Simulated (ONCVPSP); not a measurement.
**Gd: generating and testing an ONCV potential**

Do these settings give a usable potential? It is generated, then checked for transferability, scattering, ghosts and hardness.

Method: ONCVPSP 4.0.1.1 (patched build), PBE, scalar-relativistic.

## (1) Starting point

The settings as typed:

```
element                 : gadolinium (Gd, Z = 64)
type                    : optimised norm-conserving Vanderbilt (ONCV)
frozen core             : [Kr] 4d10
valence charge          : 18
reference configuration : 4f7 5s2 5p6 5d1 6s1.5 (charge +0.5)
partial waves           : 5s+6s: rc 2.35 bohr, ncon 5, nbas 9, qcut 5.7 1/bohr, 2 projectors; 5p: rc 2.45 bohr, ncon 4, nbas 7, qcut 4.8 1/bohr, 2 projectors, debl 0.4 Ha; 5d: rc 2.75 bohr, ncon 5, nbas 9, qcut 5.4 1/bohr, 2 projectors, debl 2.2 Ha; 4f: rc 0.95 bohr, ncon 3, nbas 7, qcut 16 1/bohr, 2 projectors, debl 0.9 Ha
local potential         : polynomial inside 0.65 bohr (lpopt 5, dvloc0 0 Ha)
core correction         : Teter function, fcfact 2.75, rcfact 1.3
```

## (2) The generation run

Gd.dat reads:

```
# ATOM AND REFERENCE CONFIGURATION
# atsym  z   nc   nv     iexc    psfile
  Gd 64.00    9    5        4      upf
#
#   n    l    f
    1    0    2.00
    2    0    2.00
    2    1    6.00
    3    0    2.00
    3    1    6.00
    3    2   10.00
    4    0    2.00
    4    1    6.00
    4    2   10.00
    4    3    7.00
    5    0    2.00
    5    1    6.00
    5    2    1.00
    6    0    1.50
#
# PSEUDOPOTENTIAL AND OPTIMIZATION
# lmax
    3
#
#   l,   rc,      ep,       ncon, nbas, qcut
    0    2.35    0.00    5    9    5.70
    1    2.45    0.00    4    7    4.80
    2    2.75    0.00    5    9    5.40
    3    0.95    0.00    3    7   16.00
#
# LOCAL POTENTIAL
# lloc, lpopt,  rc(5),   dvloc0
    4    5    0.65    0.00
#
# VANDERBILT-KLEINMAN-BYLANDER PROJECTORs
# l, nproj, debl
    0    2    0.30
    1    2    0.40
    2    2    2.20
    3    2    0.90
#
# MODEL CORE CHARGE
# icmod, fcfact, rcfact
    3    2.75    1.30
#
# LOG DERIVATIVE ANALYSIS
# epsh1, epsh2, depsh
   -3.00    5.00    0.02
#
# OUTPUT GRID
# rlmax, drl
    6.00    0.01
#
# TEST CONFIGURATIONS
# ncnf
    4
# nvcnf
#   n    l    f
    5
    4    3    7.00
    5    0    2.00
    5    1    6.00
    5    2    1.00
    6    0    2.00
#
    5
    4    3    7.00
    5    0    2.00
    5    1    6.00
    5    2    1.00
    6    0    1.00
#
    5
    4    3    7.00
    5    0    2.00
    5    1    6.00
    5    2    1.00
    6    0    0.00
#
    5
    4    3    6.00
    5    0    2.00
    5    1    6.00
    5    2    0.00
    6    0    0.00
#
```

The run is started by

```
$ oncvpsp.x < Gd.dat > Gd.out
```

The output, Gd.out (without the consistency checks and plot data):

```text
ONCVPSP  (Optimized Norm-Conservinng Vanderbilt PSeudopotential)
scalar-relativistic version 4.0.1.1, modified

#   n    l    f        energy (Ha)
    1    0    2.00    -1.8414347E+03
    2    0    2.00    -3.0413696E+02
    2    1    6.00    -2.7064238E+02
    3    0    2.00    -6.7511262E+01
    3    1    6.00    -5.7136753E+01
    3    2   10.00    -4.3449254E+01
    4    0    2.00    -1.3687403E+01
    4    1    6.00    -1.0268055E+01
    4    2   10.00    -5.5393208E+00
    4    3    7.00    -4.3033597E-01
    5    0    2.00    -1.9387771E+00
    5    1    6.00    -1.1127971E+00
    5    2    1.00    -1.9632687E-01
    6    0    1.50    -2.4330271E-01

Reference configufation results
  iterations    31
  all-electron total energy (Ha)   -1.12710213D+04

Begin loop to  construct optimized pseudo wave functions
and semi-local pseudopoentials for all angular momenta

Calculating optimized projector #   1

 for l=   0

    Fraction of norm inside rc  0.974792
    Optimizing pswf for qcut=   5.69 a_B^-1,  ecut=  16.20 Ha
    Residual kinetic energy error=  5.41D-06 Ha

    Energy error per electron        Cutoff
         Ha          eV             Ha
         0.01000     0.27211        8.45
         0.00100     0.02721       11.45
         0.00010     0.00272       13.62
         0.00001     0.00027       16.17

Calculating optimized projector #   2

 for l=   0

    Fraction of norm inside rc  0.099417
    Optimizing pswf for qcut=   5.69 a_B^-1,  ecut=  16.20 Ha
    Residual kinetic energy error=  4.52D-06 Ha

    Energy error per electron        Cutoff
         Ha          eV             Ha
         0.01000     0.27211        6.17
         0.00100     0.02721       10.49
         0.00010     0.00272       13.20
         0.00001     0.00027       15.69

WARNING wellstate: negative energy specified for n= 6 l=  1
WARNING scattering state with energy  0.25000000
WARNING will be used for the first projector

   Wellstate for l =  1  n =  7
     eigenvalue =   0.2500
     asymptotic potential =   0.7500
     half-point radius =  8.5237

Calculating optimized projector #   1

 for l=   1

    Fraction of norm inside rc  0.932691
    Optimizing pswf for qcut=   4.79 a_B^-1,  ecut=  11.49 Ha
    Residual kinetic energy error=  3.42D-07 Ha

    Energy error per electron        Cutoff
         Ha          eV             Ha
         0.01000     0.27211        5.53
         0.00100     0.02721        7.24
         0.00010     0.00272        8.68
         0.00001     0.00027        9.88

Calculating optimized projector #   2

 for l=   1

    Fraction of norm inside rc  0.063893
    Optimizing pswf for qcut=   4.79 a_B^-1,  ecut=  11.49 Ha
    Residual kinetic energy error=  8.64D-06 Ha

    Energy error per electron        Cutoff
         Ha          eV             Ha
         0.01000     0.27211        4.28
         0.00100     0.02721        6.07
         0.00010     0.00272        7.39
         0.00001     0.00027       10.71

   Wellstate for l =  2  n =  8
     eigenvalue =   2.0037
     asymptotic potential =   2.5037
     half-point radius =  5.4958

Calculating optimized projector #   1

 for l=   2

    Fraction of norm inside rc  0.603101
    Optimizing pswf for qcut=   5.41 a_B^-1,  ecut=  14.61 Ha
    Residual kinetic energy error=  1.59D-07 Ha

    Energy error per electron        Cutoff
         Ha          eV             Ha
         0.01000     0.27211        6.15
         0.00100     0.02721        8.51
         0.00010     0.00272       10.51
         0.00001     0.00027       12.26

Calculating optimized projector #   2

 for l=   2

    Fraction of norm inside rc  0.166682
    Optimizing pswf for qcut=   5.41 a_B^-1,  ecut=  14.61 Ha
    Residual kinetic energy error=  1.27D-06 Ha

    Energy error per electron        Cutoff
         Ha          eV             Ha
         0.01000     0.27211        7.72
         0.00100     0.02721       10.04
         0.00010     0.00272       11.78
         0.00001     0.00027       13.37

   Wellstate for l =  3  n =  5
     eigenvalue =   0.4697
     asymptotic potential =   0.9697
     half-point radius =  5.1205

Calculating optimized projector #   1

 for l=   3

    Fraction of norm inside rc  0.674840
    Optimizing pswf for qcut=  15.98 a_B^-1,  ecut= 127.67 Ha
    Residual kinetic energy error=  9.63D-05 Ha

    Energy error per electron        Cutoff
         Ha          eV             Ha
         0.01000     0.27211      101.53
         0.00100     0.02721      114.67
         0.00010     0.00272      127.43
         0.00001     0.00027      351.21

Calculating optimized projector #   2

 for l=   3

    Fraction of norm inside rc  0.026687
    Optimizing pswf for qcut=  15.98 a_B^-1,  ecut= 127.67 Ha
    Residual kinetic energy error=  6.61D-06 Ha

    Energy error per electron        Cutoff
         Ha          eV             Ha
         0.01000     0.27211       79.52
         0.00100     0.02721       99.30
         0.00010     0.00272      113.75
         0.00001     0.00027      125.51

Construct Vanderbilt / Kleinmman-Bylander projectors

B matrix Hermiticity error, ll=   0
   1   2    1.4837E-04

  Orthonormal projector coefficients  2.5334E+01  1.1699E+00

B matrix Hermiticity error, ll=   1
   1   2   -8.7054E-05

  Orthonormal projector coefficients  1.6290E+01  6.3381E-01

B matrix Hermiticity error, ll=   2
   1   2    9.3976E-05

  Orthonormal projector coefficients  1.0121E+01  5.8849E-01

B matrix Hermiticity error, ll=   3
   1   2    1.2060E-04

  Orthonormal projector coefficients -1.3390E+01 -6.7457E+00

Model core correction analysis
  based on d2Exc/dn_idn_j

d2excae - all-electron derivatives

   -2.030001D-02   -1.248971D-02   -9.321073D-03   -3.343211D-03
   -1.281610D-03
   -1.248947D-02   -2.635827D-02   -2.305808D-02   -9.053607D-03
   -1.788910D-03
   -9.320874D-03   -2.305805D-02   -2.334502D-02   -1.294217D-02
   -3.062895D-03
   -3.343081D-03   -9.053355D-03   -1.294197D-02   -1.927770D-02
   -1.707287D-02
   -1.281351D-03   -1.788263D-03   -3.061297D-03   -1.706800D-02
   -2.956828D-02

d2excps - pseudofunction derivatives with no core correction

   -4.895421D-02   -2.132440D-02   -1.427054D-02   -3.738033D-03
   -2.130754D-03
   -2.132470D-02   -2.630932D-02   -2.337881D-02   -9.388691D-03
   -1.848915D-03
   -1.427060D-02   -2.337884D-02   -2.333631D-02   -1.307173D-02
   -3.187384D-03
   -3.737913D-03   -9.388448D-03   -1.307150D-02   -1.946818D-02
   -1.712248D-02
   -2.130560D-03   -1.848288D-03   -3.185788D-03   -1.711763D-02
   -2.958888D-02

rms 2nd derivative error    6.413964E-03

rmatch, rhocmatch    0.9151   11.8838

Teter function model core charge with specified parameters

d2excps - pseudofunction derivatives with core correction

   -3.852864D-02   -1.770391D-02   -1.244701D-02   -3.571837D-03
   -1.763723D-03
   -1.770386D-02   -2.430604D-02   -2.200857D-02   -9.240628D-03
   -1.662526D-03
   -1.244689D-02   -2.200853D-02   -2.247243D-02   -1.299281D-02
   -3.057171D-03
   -3.571702D-03   -9.240369D-03   -1.299257D-02   -1.947736D-02
   -1.710411D-02
   -1.763484D-03   -1.661869D-03   -3.055572D-03   -1.709926D-02
   -2.957089D-02

rms 2nd derivative error    4.069882E-03

Pseudoatom total energy -111.251134

Diagnostic tests using Vanderbilt-Kleinman-Bylander pseudopotentials
  1 or more projectors used as specified by nproj input data

   l    rcore       rmatch      e in        delta e   norm test  slope test

   0   2.3546771   2.4261702  -1.9387771   0.0000008   1.0001310   1.0001202
   0   2.3546771   2.4261702  -0.2433027   0.0000010   1.0000218   1.0000179

   1   2.4553716   2.5299220  -1.1127971   0.0000001   1.0000977   1.0000982
   1   2.4553716   2.5299220   0.2500000   0.0000071   1.0001433   1.0001433

   2   2.7509257   2.8344498  -0.1963269  -0.0000004   1.0000102   1.0000092
   2   2.7509257   2.8344498   2.0036731   0.0000234   1.0000699   1.0000699

   3   0.9541931   0.9831645  -0.4303360  -0.0001694   1.0002725   0.9999835
   3   0.9541931   0.9831645   0.4696640  -0.0001375   1.0005075   1.0005075

 Testing for bound ghosts
   n   l    E NL Schr. Eq   E Basis Diag.   E Cutoff

       0                      -27.136768     63.41  WARNING - GHOST(-)
   1   0       -1.938776       -1.938757     63.41
   2   0       -0.243302       -0.230048     63.41

       1                      -11.357063     37.19  WARNING - GHOST(-)
   2   1       -1.112797       -1.112704     37.19

   3   2       -0.196327       -0.195299     58.53

   4   3       -0.430505       -0.417800    324.99

 Testing for highly-localized positive-energy ghosts
       l    <radius>/rc     E Basis Diag.   E Cutoff

       0        0.523253        2.654582     63.41  WARNING - GHOST(+)

       2        0.173536        0.786006     58.53  WARNING - GHOST(+)

Test configuration 0

   n   l     f        eae           eps        diff
   1   0  2.0000-1841.43467912
   2   0  2.0000 -304.13695845
   2   1  6.0000 -270.64238079
   3   0  2.0000  -67.51126184
   3   1  6.0000  -57.13675287
   3   2 10.0000  -43.44925419
   4   0  2.0000  -13.68740285
   4   1  6.0000  -10.26805460
   4   2 10.0000   -5.53932082
   4   3  7.0000   -0.43033597   -0.43050541   -1.69D-04
   5   0  2.0000   -1.93877707   -1.93877624    8.35D-07
   5   1  6.0000   -1.11279706   -1.11279697    8.28D-08
   5   2  1.0000   -0.19632687   -0.19632730   -4.32D-07
   6   0  1.5000   -0.24330271   -0.24330171    9.96D-07

    Total energies and differences
      AE_ref= -1.12710213D+04  AE_tst= -1.12710213D+04  dif=  0.00D+00
      PS_ref= -1.11251134D+02  PS_tst= -1.11251134D+02  dif= -2.20D-12
      PSP excitation error=  2.20D-12

Test configuration 1

   n   l     f        eae           eps        diff
   1   0  2.0000-1841.32329295
   2   0  2.0000 -304.02607810
   2   1  6.0000 -270.53147182
   3   0  2.0000  -67.40048395
   3   1  6.0000  -57.02597185
   3   2 10.0000  -43.33848399
   4   0  2.0000  -13.57659179
   4   1  6.0000  -10.15724169
   4   2 10.0000   -5.42852876
   4   3  7.0000   -0.31960196   -0.31940860    1.93D-04
   5   0  2.0000   -1.82793988   -1.82786711    7.28D-05
   5   1  6.0000   -1.00195343   -1.00197334   -1.99D-05
   5   2  1.0000   -0.09308578   -0.09312190   -3.61D-05
   6   0  2.0000   -0.15162985   -0.15162163    8.22D-06

    Total energies and differences
      AE_ref= -1.12710213D+04  AE_tst= -1.12711197D+04  dif= -9.84D-02
      PS_ref= -1.11251134D+02  PS_tst= -1.11349588D+02  dif= -9.85D-02
      PSP excitation error=  2.33D-05

Test configuration 2

   n   l     f        eae           eps        diff
   1   0  2.0000-1841.55764028
   2   0  2.0000 -304.25927841
   2   1  6.0000 -270.76474124
   3   0  2.0000  -67.63334664
   3   1  6.0000  -57.25884306
   3   2 10.0000  -43.57134549
   4   0  2.0000  -13.80953925
   4   1  6.0000  -10.39020297
   4   2 10.0000   -5.66145858
   4   3  7.0000   -0.55235424   -0.55294148   -5.87D-04
   5   0  2.0000   -2.06090639   -2.06097342   -6.70D-05
   5   1  6.0000   -1.23463532   -1.23460458    3.07D-05
   5   2  1.0000   -0.30882791   -0.30877850    4.94D-05
   6   0  1.0000   -0.34088189   -0.34088791   -6.01D-06

    Total energies and differences
      AE_ref= -1.12710213D+04  AE_tst= -1.12708755D+04  dif=  1.46D-01
      PS_ref= -1.11251134D+02  PS_tst= -1.11105308D+02  dif=  1.46D-01
      PSP excitation error= -4.05D-05

Test configuration 3

   n   l     f        eae           eps        diff
   1   0  2.0000-1841.83372001
   2   0  2.0000 -304.53364645
   2   1  6.0000 -271.03922720
   3   0  2.0000  -67.90680933
   3   1  6.0000  -57.53232382
   3   2 10.0000  -43.84486862
   4   0  2.0000  -14.08317225
   4   1  6.0000  -10.66389317
   4   2 10.0000   -5.93516214
   4   3  7.0000   -0.82556784   -0.82718966   -1.62D-03
   5   0  2.0000   -2.33421192   -2.33440012   -1.88D-04
   5   1  6.0000   -1.50610298   -1.50597279    1.30D-04
   5   2  1.0000   -0.55777293   -0.55757101    2.02D-04

    Total energies and differences
      AE_ref= -1.12710213D+04  AE_tst= -1.12704308D+04  dif=  5.90D-01
      PS_ref= -1.11251134D+02  PS_tst= -1.10660516D+02  dif=  5.91D-01
      PSP excitation error= -1.70D-04

Test configuration 4

   n   l     f        eae           eps        diff
   1   0  2.0000-1843.01544212
   2   0  2.0000 -305.74425100
   2   1  6.0000 -272.24605563
   3   0  2.0000  -69.14831549
   3   1  6.0000  -58.77308078
   3   2 10.0000  -45.08337796
   4   0  2.0000  -15.29533006
   4   1  6.0000  -11.86815869
   4   2 10.0000   -7.12674384
   4   3  6.0000   -1.96943904   -1.96184668    7.59D-03
   5   0  2.0000   -3.34921468   -3.35640966   -7.19D-03
   5   1  6.0000   -2.46824292   -2.47064755   -2.40D-03

    Total energies and differences
      AE_ref= -1.12710213D+04  AE_tst= -1.12681038D+04  dif=  2.92D+00
      PS_ref= -1.11251134D+02  PS_tst= -1.08339745D+02  dif=  2.91D+00
      PSP excitation error=  6.04D-03
```

Wall time 8.5 s (1 thread of Neoverse-N1, shared host).

The projector energies used in the p channel were -1.113, 0.250 Ha; the program set a typed value aside.

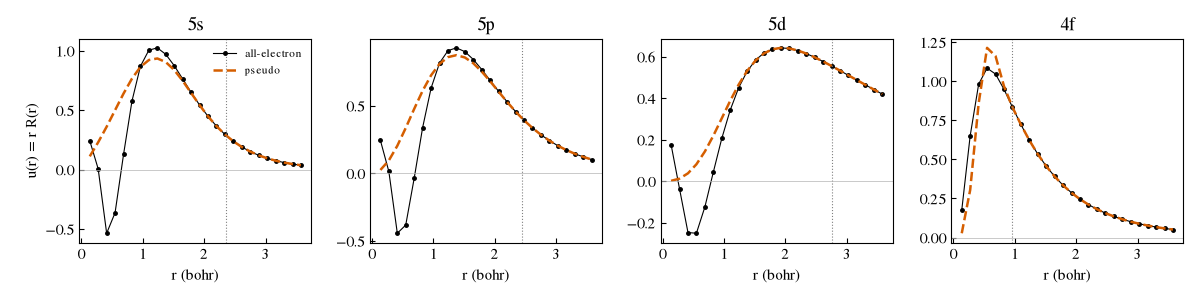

All-electron and pseudo partial waves (5s, 5p, 5d, 4f), with the matching radii dotted. The curves join 26 sampled radii, too few to resolve the innermost nodes.

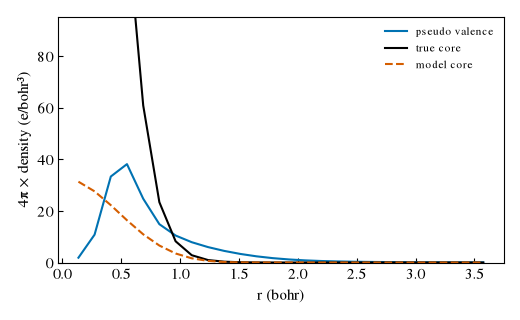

Valence density, true core and model core. The true core is left out near the nucleus, where the program caps it.

## (3) Transferability, from the output's test configurations

Excitation and ionisation energies from 4f7 5s2 5p6 5d1 6s1.5, with the error of the potential.

```csv
valence configuration,charge,ΔE all-electron (eV),error AE − PS (meV)
4f7 5s2 5p6 5d1 6s2,0,-2.678,+0.6
4f7 5s2 5p6 5d1 6s1,+1,3.967,-1.1
4f7 5s2 5p6 5d1 6s0,+2,16.067,-4.6
4f6 5s2 5p6 5d0 6s0,+4,79.387,+164
```

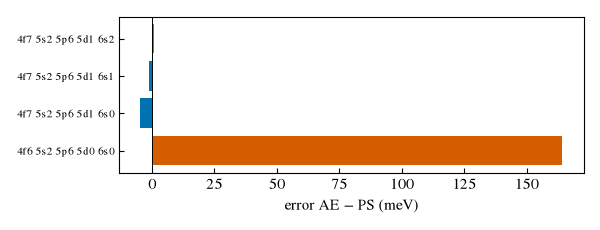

Error of the potential in each test configuration.

## (4) Logarithmic derivatives

Taken from the files of the generation run. The phase is arctan(r·R′/R) of the radial function R, unwrapped, with energies in Ha. A pole is an energy at which the radial function vanishes at the test radius. The pseudo phase is shifted by a multiple of π to meet the all-electron one at the reference energy. Levels narrower than the energy grid can be missing from the poles. The last column is the largest difference on the grid between −0.5 and +0.5 Ha.

| channel | radius (bohr) | reference (Ha) | poles AE | poles PS | window around the reference with phases within 0.05 rad (Ha) | largest difference near zero (rad) |
| --- | --- | --- | --- | --- | --- | --- |
| s | 2.38 | -0.24 | -1.81, 2.70 | -1.81, 2.35, 3.20 | below 2.4 | 0.001 |
| p | 2.48 | -1.11 | -0.90, 3.15 | -0.90, 3.05 | below 4.1 | 0.000 |
| d | 2.78 | -0.20 | 0.24, 3.34 | 0.24, 0.80, 3.34 | below 0.8 | 0.000 |
| f | 0.97 | -0.43 | 1.90 | 1.90 | the whole range | 0.000 |

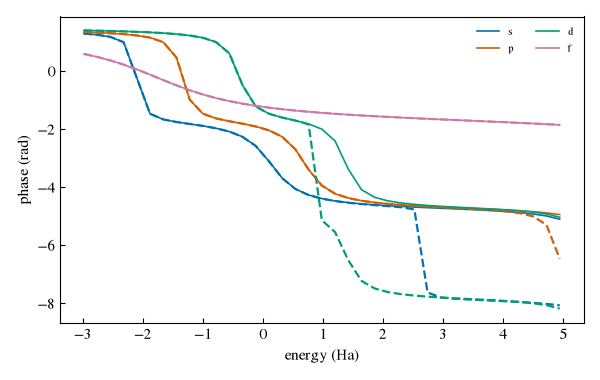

Phases by channel: all-electron solid, pseudo dashed.

## (5) Convergence and ghost test

Read off the output, the cutoffs (Ha) at which the residual kinetic energy of the hardest occupied pseudo-wave falls to 1 and 0.1 mHa per electron: 115 Ha and 127 Ha.

The program's own ghost test: GHOST(-) flagged for s at -738.4 eV, p at -309.0 eV; GHOST(+) flagged for s at 72.2 eV, d at 21.4 eV.

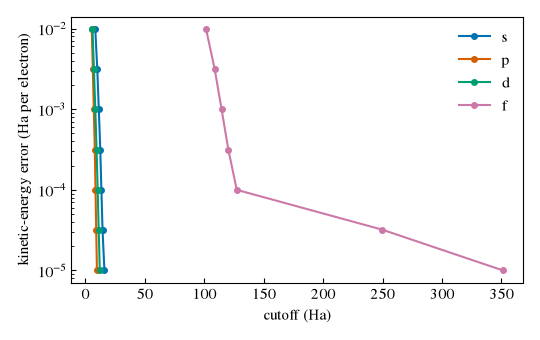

Convergence profile of the first projector's wave in each channel.

## (6) Summary of results

| quantity | value |
| --- | --- |
| cutoffs for 1 and 0.1 mHa per electron, occupied waves | 115 Ha and 127 Ha |
| bound ghosts | s at -738.43 eV, p at -309.04 eV |
| GHOST(+) flags | s at 72 eV, d at 21 eV |
| largest test error (AE − PS) | +164 meV, for 4f6 5s2 5p6 5d0 6s0 |
| largest phase difference near zero energy, channels read | 0.001 rad |
| rms error of d²Exc/dn², without and with the model core | 6.41 and 4.07 mHa |
| projector energies reset by the program | p: -1.113, 0.250 Ha |

It has a bound ghost (s, p), a state that the atom doesn't have, and that rules the file out. By total energies transferability is fair for so large an energy: the largest error is 164 meV on 79.4 eV, for 4f6 5s2 5p6 5d0 6s0. That test lies far up in energy; among those under 40 eV, nearer to bonding, the largest error is 4.6 meV. The potential is very hard: the looser tolerance needs 115 Ha. At the looser tolerance the 4f wave is the slowest; 5s needs 11 Ha. Near zero energy the phases of the channels with partial waves agree within 0.001 rad. The pseudo curves have a pole with no partner nearby in the atom's: d at 0.80 Ha. At positive energy that is a spurious or a displaced resonance. The program also flags highly localised states, GHOST(+) (s, d).
